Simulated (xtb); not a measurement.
**Run report: C2H2AlClS, geometry relaxation (part 1 of 2)**

C2H2AlClS, computed with GFN-FF, ALPB solvent aniline (xtb 6.7.1).

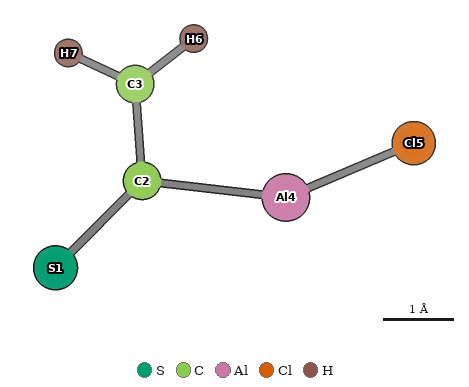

**Figure 1.** The input geometry (ball-and-stick view, seen on its broad side; atoms are numbered from 1 in the order of the input). Sticks mark near contacts.

The input (input.xyz)
```
7

S     -0.92837    -2.48070     0.49164
C     -0.27192    -0.87708     0.11143
C      0.92105    -0.22979     0.54696
Al    -1.21000     0.70416    -0.88161
Cl    -1.20218     2.61048    -1.53205
H      1.22088     0.73476     0.19260
H      1.65218    -0.80937     1.05859
```

File .CHRG
```
0
```

File .UHF
```
0
```

File xtb.inp
```
$fix
   atoms: 6,7
$end
```

Command:
```bash
xtb input.xyz -I xtb.inp --gfnff --json --wbo --opt lax --alpb aniline | tee run.log
```

What the program printed
```
* xtb version 6.7.1
   ID    Z sym.   atoms
    1   16 S      1
    2    6 C      2, 3
    3   13 Al     4
    4   17 Cl     5
    5    1 H      6, 7

           -------------------------------------------------
          |                Calculation Setup                |
           -------------------------------------------------

          program call               : xtb input.xyz -I xtb.inp --gfnff --json --wbo --opt lax --alpb aniline
          coordinate file            : input.xyz
          omp threads                :                     1

          charge from .CHRG file: 0

          ==================== Thresholds ====================
          CN  :   150.00000
          rep :   500.00000
          disp:  2500.00000
          HB1 :   250.00000
          HB2 :   450.00000

          Pauling EN used:
          Z : 1  EN :  2.20
          Z : 6  EN :  2.55
          Z :13  EN :  1.61
          Z :16  EN :  2.58
          Z :17  EN :  3.16
          electric field strengths (au): 0.000

           -------------------------------------------------
          |           Force Field Initialization            |
           -------------------------------------------------

          distances ...
          ----------------------------------------
          generating topology and atomic info file ...
          pair mat ...
          computing topology distances matrix with Floyd-Warshall algo ...
          making topology EEQ charges ...
          #fragments for EEQ constrain: 1
          ----------------------------------------
          generating topology and atomic info file ...
          pair mat ...
          computing topology distances matrix with Floyd-Warshall algo ...
          making topology EEQ charges ...
          #fragments for EEQ constrain: 1
          rings ...
          # BATM   16
          # H in HB   2

  atom   neighbors  erfCN metchar sp-hybrid imet pi  qest     coordinates
    1  S       1    0.99   0.00         2    0    1  -0.061   -1.754365   -4.687844    0.929065
    2  C       3    2.76   0.00         2    0    1  -0.004   -0.513854   -1.657441    0.210572
    3  C       3    2.93   0.00         2    0    1  -0.050    1.740532   -0.434240    1.033605
    4  Al      2    2.06   0.38         1    1    0   0.149   -2.286569    1.330670   -1.666001
    5  Cl      1    0.98   0.00         0    0    0  -0.151   -2.271791    4.933092   -2.895155
    6  H       1    0.98   0.00         0    0    0   0.059    2.307129    1.388495    0.363961
    7  H       1    0.98   0.00         0    0    0   0.059    3.122168   -1.529488    2.000445

          #atoms :   7
          #bonds :   6
          #angl  :   7
          #tors  :   8
          #nmol  :   1
          #optfrag :   1
           -------------------------------------------------
          |                   G F N - F F                   |
          |          A general generic force-field          |
          |                  Version 1.0.3                  |
           -------------------------------------------------
      * Solvation model:               ALPB
        Solvent                        aniline
        Parameter file                 internal GFN-FF/ALPB
        Dielectric constant                6.8882E+00
        Reference state                gsolv [1 M gas/solution]
        Free energy shift                  1.8972E-03 Eh       1.1905E+00 kcal/mol
        Temperature                        2.9815E+02 K
        Density                            1.0200E+00 kg/L
        Solvent mass                       9.3130E+01 g/mol
        Interaction kernel             P16
        Born radius scaling (c1)           1.5639E+00
        Born radii integrator          GBOBC
        Born offset                        0.0000E+00 a0       0.0000E+00 AA
        H-bond correction              true
        Ion screening                  false
        Surface tension                    1.0000E-05 Eh       1.5569E+01 dyn/cm
        Grid points                               230 per atom
          Number of HB bonds (bound hydrogen)     48
          Number of HB bonds (unbound hydrogen)   24
          Number of XB bonds                      0

 E+G (total)                   0 d,  0 h,  0 min,  0.000 sec
 distance/D3 list               ...        0 min,  0.000 sec (  0.576%)
 non bonded repulsion           ...        0 min,  0.000 sec (  5.896%)
 dCN                            ...        0 min,  0.000 sec (  1.590%)
 EEQ energy and q               ...        0 min,  0.000 sec (  4.616%)
 D3                             ...        0 min,  0.000 sec (  7.290%)
 EEQ gradient                   ...        0 min,  0.000 sec (  6.932%)
 bonds                          ...        0 min,  0.000 sec (  4.374%)
 bend and torsion               ...        0 min,  0.000 sec (  7.146%)
 bonded ATM                     ...        0 min,  0.000 sec (  3.144%)
 HB/XB (incl list setup)        ...        0 min,  0.000 sec ( 13.668%)
 GBSA                           ...        0 min,  0.000 sec ( 46.447%)

         :::::::::::::::::::::::::::::::::::::::::::::::::::::
         ::                     SUMMARY                     ::
         :::::::::::::::::::::::::::::::::::::::::::::::::::::
         :: total energy              -0.905336516074 Eh    ::
         :: total w/o Gsolv           -0.893886150469 Eh    ::
         :: total w/o Gsasa/hb        -0.895077324811 Eh    ::
         :: gradient norm              0.128484490022 Eh/a0 ::
         ::.................................................::
         :: bond energy               -0.925695638929 Eh    ::
         :: angle energy               0.002744610472 Eh    ::
         :: torsion energy             0.001415536557 Eh    ::
         :: repulsion energy           0.044620392359 Eh    ::
         :: electrostat energy        -0.012823206962 Eh    ::
         :: dispersion energy         -0.004203527339 Eh    ::
         :: HB energy                 -0.000016742509 Eh    ::
         :: XB energy                  0.000000000000 Eh    ::
         :: bonded atm energy          0.000072425883 Eh    ::
         :: external energy            0.000000000000 Eh    ::
         :: -> Gsolv                  -0.011450365606 Eh    ::
         ::    -> Gborn               -0.001191174343 Eh    ::
         ::    -> Gsasa               -0.012029886708 Eh    ::
         ::    -> Ghb                 -0.000126480596 Eh    ::
         ::    -> Gshift               0.001897176041 Eh    ::
         :: add. restraining           0.000000000000 Eh    ::
         :: total charge              -0.000000000000 e     ::
         :::::::::::::::::::::::::::::::::::::::::::::::::::::

      -----------------------------------------------------------
     |                   =====================                   |
     |                        A N C O P T                        |
     |                   =====================                   |
     |               Approximate Normal Coordinate               |
     |                Rational Function Optimizer                |
      -----------------------------------------------------------
      -----------------------------------------------------------
     |                   =====================                   |
     |                        A N C O P T                        |
     |                   =====================                   |
     |               Approximate Normal Coordinate               |
     |                Rational Function Optimizer                |
      -----------------------------------------------------------

          ...................................................
          :                      SETUP                      :
          :.................................................:
          :   optimization level               lax          :
          :   max. optcycles                   200          :
          :   ANC micro-cycles                  20          :
          :   degrees of freedom                12          :
          :.................................................:
          :   RF solver                   davidson          :
          :   write xtbopt.log                true          :
          :   linear?                        false          :
          :   energy convergence         0.2000000E-04 Eh   :
          :   grad. convergence          0.2500000E-02 Eh/α :
          :   maxmium RF displ.          1.0000000          :
          :   Hlow (freq-cutoff)         0.1000000E-01      :
          :   Hmax (freq-cutoff)         5.0000000          :
          :   S6 in model hess.         20.0000000          :
          ...................................................

generating ANC from exact Hessian ...
Using GFN-FF Lindh-Hessian
 Shifting diagonal of input Hessian by    9.8547417015234472E-003
 Lowest  eigenvalues of input Hessian
    0.000000    0.000000    0.000000    0.000000    0.000000    0.000000
    0.010000    0.013787    0.014230    0.040448    0.041454    0.072414
    0.082161    0.138853    0.273126    0.412852    0.469235    0.631324
 Highest eigenvalues
    0.412852    0.469235    0.631324    1.091813    1.674045    1.896381

........................................................................
.............................. CYCLE    1 ..............................
........................................................................
     iter. time                 ...        0 min,  0.000 sec
 * total energy  :    -0.9053365 Eh     change        0.0000000E+00 Eh
   gradient norm :     0.1282113 Eh/α   predicted     0.0000000E+00 (   0.00%)
   displ. norm   :     0.3415988 α      lambda       -0.3310195E-01
   maximum displ.:     0.1749904 α      in ANC's #8, #5, #2, ...

........................................................................
.............................. CYCLE    2 ..............................
........................................................................
     iter. time                 ...        0 min,  0.000 sec
 * total energy  :    -0.9250377 Eh     change       -0.1970121E-01 Eh
   gradient norm :     0.0614317 Eh/α   predicted    -0.1848231E-01 (  -6.19%)
   displ. norm   :     0.4812381 α      lambda       -0.2420487E-01
   maximum displ.:     0.2328776 α      in ANC's #2, #1, #8, ...

........................................................................
.............................. CYCLE    3 ..............................
........................................................................
     iter. time                 ...        0 min,  0.000 sec
 * total energy  :    -0.9199421 Eh     change        0.5095577E-02 Eh
   gradient norm :     0.1065543 Eh/α   predicted    -0.1490527E-01 (-392.51%)
   displ. norm   :     0.2802377 α      lambda       -0.2419310E-01
   maximum displ.:     0.1842194 α      in ANC's #1, #4, #2, ...

........................................................................
.............................. CYCLE    4 ..............................
........................................................................
     iter. time                 ...        0 min,  0.000 sec
 * total energy  :    -0.9316055 Eh     change       -0.1166331E-01 Eh
   gradient norm :     0.0092298 Eh/α   predicted    -0.1304652E-01 (  11.86%)
   displ. norm   :     0.0653967 α      lambda       -0.3163638E-03
   maximum displ.:     0.0389027 α      in ANC's #2, #1, #3, ...

........................................................................
.............................. CYCLE    5 ..............................
........................................................................
     iter. time                 ...        0 min,  0.000 sec
 * total energy  :    -0.9318560 Eh     change       -0.2504995E-03 Eh
   gradient norm :     0.0036752 Eh/α   predicted    -0.1588581E-03 ( -36.58%)
   displ. norm   :     0.0894797 α      lambda       -0.2083145E-03
   maximum displ.:     0.0571769 α      in ANC's #1, #2, #3, ...
```

Cost: the xtb run behind this (7 atoms in its input) took 0.02 s on one thread of Intel Xeon 6975P-C (Granite Rapids). The host was shared with other jobs, which can slow a run.
